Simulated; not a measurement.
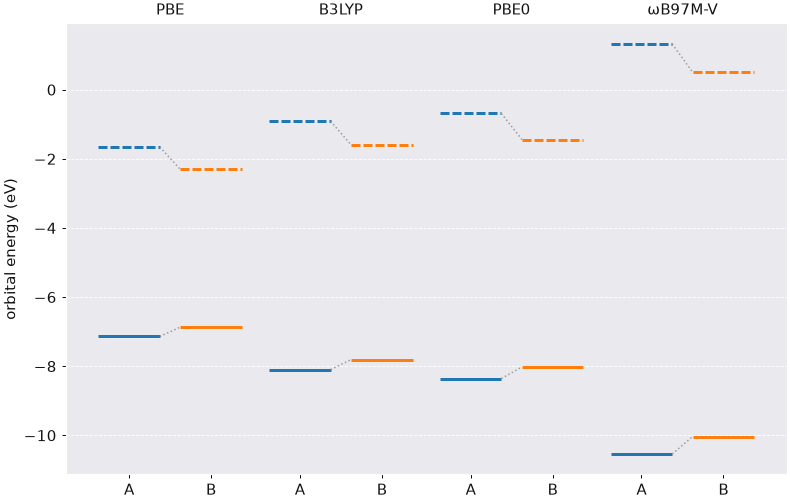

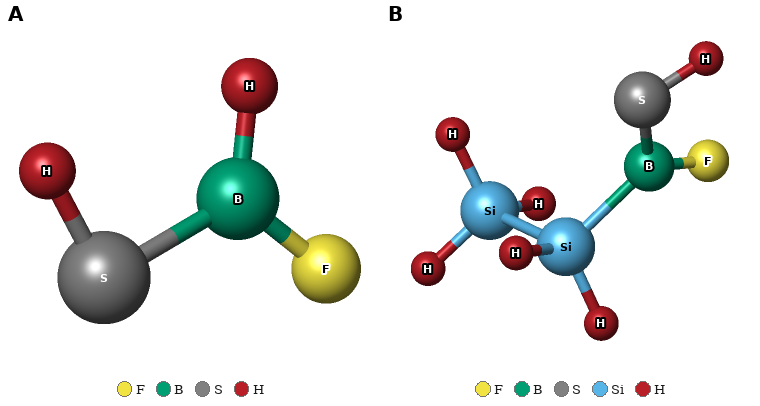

One change: A, BH₂SF (SMILES FBS), becomes B, BSi₂H₆SF (SMILES FB(S)[SiH2][SiH3]). H on B is replaced by Si₂H₅. HOMO (solid) and LUMO (dashed) computed in def2-TZVPP at PBE0-D4/def2-TZVP geometries, both minima by their frequencies, gas phase. Empty levels above zero depend strongly on the basis.

**What does the change do to HOMO and LUMO?**

PBE: the HOMO rises by 0.27 eV, the LUMO falls by 0.65 eV, and the separation goes from 5.48 to 4.57 eV. B3LYP: the HOMO rises by 0.29 eV, the LUMO falls by 0.69 eV, and the separation goes from 7.19 to 6.21 eV. PBE0: the HOMO rises by 0.34 eV, the LUMO falls by 0.75 eV, and the separation goes from 7.67 to 6.58 eV. ωB97M-V: the HOMO rises by 0.51 eV, the LUMO falls by 0.82 eV, and the separation goes from 11.86 to 10.54 eV.

**Do the functionals agree on the effect?**

They agree on the direction for both levels; the HOMO shift lies between 0.27 and 0.51 eV and the LUMO shift between −0.82 and −0.65 eV, while the separations themselves differ by up to 6.4 eV between functionals.

Caveats: one conformer of each flexible molecule.
